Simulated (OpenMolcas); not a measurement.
**C8H18O (SMILES CC(C)(C)OC(C)(C)C), step by step**

Aim: a single-point energy (HF/ANO-S-MB), then a single-point energy (CASSCF(8,8)/ANO-S-VDZ), then the energy (CASPT2(8,8)/ANO-S-VDZ) of C8H18O. 

The calculation is run with OpenMolcas 26.06.

**1. Starting point**

C8H18O has 27 atoms, charge 0, and is taken as a singlet. As SMILES, `CC(C)(C)OC(C)(C)C`. Geometry: relaxed at GFN2-xTB. This is one conformer, not always the lowest.

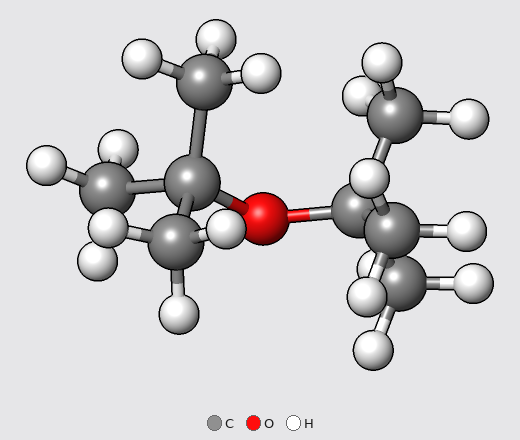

The structure, seen from a chosen angle (carbon grey, oxygen red, hydrogen white).

**2. A single-point energy at HF/ANO-S-MB (run 1)**

Contents of input.xyz:

```xyz
27

C     -0.438050    -1.247720    -2.235330
C     -0.156500    -1.035370    -0.739380
C      1.038330    -1.917430    -0.339080
C     -1.399400    -1.449060     0.054810
O      0.164490     0.353010    -0.682770
C      0.217170     1.164530     0.488460
C      0.976310     2.406610    -0.005050
C     -1.184620     1.601800     0.947280
C      0.985800     0.559350     1.666940
H     -1.266730    -0.617190    -2.545560
H     -0.684160    -2.286070    -2.438110
H      0.438150    -0.967150    -2.812760
H      1.157730    -1.976520     0.738220
H      0.890940    -2.925100    -0.719790
H      1.949830    -1.512870    -0.772240
H     -2.249110    -0.829850    -0.220050
H     -1.236990    -1.375980     1.126640
H     -1.636640    -2.484520    -0.178380
H      0.437240     2.855290    -0.834630
H      1.963030     2.117390    -0.356730
H      1.080640     3.137190     0.792110
H     -1.784720     1.866520     0.080280
H     -1.693780     0.819260     1.501380
H     -1.101480     2.474000     1.591060
H      1.978480     0.246460     1.353560
H      0.463480    -0.291020     2.096560
H      1.090560     1.314440     2.442560
```

Contents of step1.input:

```
&GATEWAY
Coord
input.xyz
Basis
ANO-S-MB
Group
NoSym
&SEWARD
&SCF
PrOrbitals
1 1
```

On the command line:

```
$ export MOLCAS_MEM=1860
$ pymolcas step1.input > step1.log
```

Output (excerpt; [...] marks lines left out):

```text
--- Start Module: gateway ---
[...]
--- Stop Module: gateway /rc=_RC_ALL_IS_WELL_ ---
--- Start Module: seward ---
[...]
      Basis functions           63
--- Stop Module: seward /rc=_RC_ALL_IS_WELL_ ---
[...]
--- Start Module: scf ---
[...]
       Convergence after  10 Iterations
[...]
::    Total SCF energy                               -387.5175145640
[...]
      Total spin, S                                     0.0000000000
[...]
      Total electronic charge=   74.000000
      Total            charge=   -0.000000
[...]
      Dipole Moment (debye):
      Origin of the operator (angstrom)=    0.0222    0.0476   -0.0923
                   X= -2.1186E-01               Y= -4.5618E-01               Z=  8.8068E-01           Total=  1.0142E+00
      Quadrupole Moment (debye*angstrom):
[...]
--- Stop Module: scf /rc=_RC_ALL_IS_WELL_ ---
[...]
```

Run time: 9.6 s. Hardware: 1 thread of Arm Neoverse V2, shared host; peak memory 0.4 GiB.

**3. A single-point energy at CASSCF(8,8)/ANO-S-VDZ (RICD fitting) (run 2)**

input.xyz is that of step 2.

Contents of step2.inp:

```
&GATEWAY
  Coord=input.xyz
  Basis=ANO-S-MB
  Group=NoSym

&SEWARD

&RASSCF
  FileOrb=$CurrDir/step1.ScfOrb
  Spin=1
  Nactel=8 0 0
  Inactive=33
  Ras2=8
  OrbListing=Nothing
>>> COPY $Project.RunFile RUNFIL1
>>> COPY $Project.RasOrb INPORB

&GATEWAY
  Coord=input.xyz
  Basis=ANO-S-VDZ
  Group=NoSym
  RICD

&SEWARD
>>> COPY $Project.RunFile RUNFIL2

&EXPBAS

&RASSCF
  FileOrb=$Project.ExpOrb
  Spin=1
  Nactel=8 0 0
  Inactive=33
  Ras2=8
  OrbListing=Nothing
```

On the command line:

```
$ export MOLCAS_MEM=1860
$ pymolcas step2.inp > step2.log
```

Output (excerpt; [...] marks lines left out):

```text
--- Start Module: gateway ---
[...]
--- Stop Module: gateway /rc=_RC_ALL_IS_WELL_ ---
[...]
      Basis functions           63
[...]
      Number of active orbitals                  8
[...]
      Spin quantum number                      0.0
[...]
      Active orbitals                            8
[...]
      Number of CSFs                          1764
[...]
      Number of root(s) required                 1
[...]
      Convergence after 32 iterations
[...]
      printout of CI-coefficients larger than  0.05 for root  1
      energy=    -387.583693
      conf/sym  11111111     Coeff  Weight
             1  22220000  -0.97963 0.95968
            23  22200020   0.05289 0.00280
            27  22200002   0.05004 0.00250
            58  22022000   0.08977 0.00806
           110  02220200   0.06822 0.00465
      Natural orbitals and occupation numbers for root  1
      sym 1:   1.982290   1.984106   1.973380   1.978297   0.025415   0.017951   0.019712   0.018850
      ************************************************************************************************************************
      *                                                    Final results                                                     *
[...]
::    RASSCF root number  1 Total energy:   -387.58369313
[...]
      Basis functions          117
[...]
--- Start Module: expbas ---
[...]
--- Stop Module: expbas /rc=_RC_ALL_IS_WELL_ ---
--- Start Module: rasscf ---
[...]
      Convergence after 13 iterations
[...]
      Natural orbitals and occupation numbers for root  1
      sym 1:   1.980869   1.982173   1.973394   1.977272   0.025864   0.019328   0.021051   0.020048
      ************************************************************************************************************************
      *                                                    Final results                                                     *
[...]
::    RASSCF root number  1 Total energy:   -388.23060090
[...]
      Total electronic charge=   74.000000
      Total            charge=   -0.000000
[...]
      Dipole Moment (debye):
      Origin of the operator (angstrom)=    0.0222    0.0476   -0.0923
                   X= -4.1201E-01               Y= -8.9054E-01               Z=  1.3621E+00           Total=  1.6787E+00
      Quadrupole Moment (debye*angstrom):
[...]
--- Stop Module: rasscf /rc=_RC_ALL_IS_WELL_ ---
[...]
```

Run time: 21 s. Hardware: 1 thread of Arm Neoverse V2, shared host; peak memory 0.4 GiB.

**4. A single-point energy at CASPT2(8,8)/ANO-S-VDZ (RICD fitting, ipea shift 0.25 Eh, pt2 variant SS) (run 3)**

input.xyz is that of step 3.

Contents of step3.input:

```
>>> EXPORT MOLCAS_PRINT=2
&GATEWAY
Coord=input.xyz
Basis=ANO-S-VDZ
Group=NoSym
RICD
&SEWARD
&RASSCF
FileOrb=$CurrDir/step2.RasOrb
Spin=1
Nactel=8 0 0
Inactive=33
Ras2=8
OrbListing=Nothing
&CASPT2
Imaginary=0.2
```

On the command line:

```
$ export MOLCAS_MEM=1860
$ pymolcas step3.input > step3.log
```

Output (excerpt; [...] marks lines left out):

```text
--- Start Module: gateway ---
[...]
--- Stop Module: gateway /rc=_RC_ALL_IS_WELL_ ---
[...]
      Basis functions          117
[...]
--- Start Module: rasscf ---
[...]
      Number of active orbitals                  8
[...]
      Spin quantum number                      0.0
[...]
      Active orbitals                            8
[...]
      Number of CSFs                          1764
[...]
      Number of root(s) required                 1
[...]
      Convergence after  6 iterations
[...]
      printout of CI-coefficients larger than  0.05 for root  1
      energy=    -388.230601
      conf/sym  11111111     Coeff  Weight
             1  22220000  -0.97856 0.95758
            23  22200020   0.06507 0.00423
            58  22022000   0.08690 0.00755
           110  02220200   0.06187 0.00383
      Natural orbitals and occupation numbers for root  1
      sym 1:   1.980869   1.982172   1.973395   1.977273   0.025864   0.019328   0.021051   0.020048
      ************************************************************************************************************************
      *                                                    Final results                                                     *
[...]
::    RASSCF root number  1 Total energy:   -388.23060090
[...]
      Total electronic charge=   74.000000
      Total            charge=   -0.000000
[...]
      Dipole Moment (debye):
      Origin of the operator (angstrom)=    0.0222    0.0476   -0.0923
                   X= -4.1200E-01               Y= -8.9059E-01               Z=  1.3620E+00           Total=  1.6786E+00
      Quadrupole Moment (debye*angstrom):
[...]
--- Stop Module: rasscf /rc=_RC_ALL_IS_WELL_ ---
[...]
--- Start Module: caspt2 ---
[...]
      E2 (Variational):          -0.7309224378
      Total energy:            -388.9615233424
[...]
      Reference weight:           0.78248
[...]
::    CASPT2 Root  1     Total energy:   -388.96152334
[...]
--- Stop Module: caspt2 /rc=_RC_ALL_IS_WELL_ ---
[...]
```

Wall time 15 s (1 thread of Arm Neoverse V2, shared host); peak memory 0.081 GiB.

**5. Outcome**

| quantity | value |
| --- | --- |
| run 1, HF/ANO-S-MB: total energy | -387.51751 Eh |
| run 1, HF/ANO-S-MB: dipole moment | 1.01 D |
| run 1, HF/ANO-S-MB: HOMO energy | -12.77 eV |
| run 1, HF/ANO-S-MB: LUMO energy | 8.49 eV |
| run 1, HF/ANO-S-MB: HOMO–LUMO gap | 21.26 eV |
| run 2, CASSCF(8,8)/ANO-S-VDZ: total energy | -388.23060 Eh |
| run 2, CASSCF(8,8)/ANO-S-VDZ: dipole moment (CASSCF density) | 1.68 D |
| run 3, CASPT2(8,8)/ANO-S-VDZ: total energy | -388.96152 Eh |
| run 3, CASPT2(8,8)/ANO-S-VDZ: dipole moment (CASSCF density) | 1.68 D |

Mulliken charges (run 2, CASSCF(8,8)/ANO-S-VDZ) run from -0.63 on O5 to +0.35 on C6.
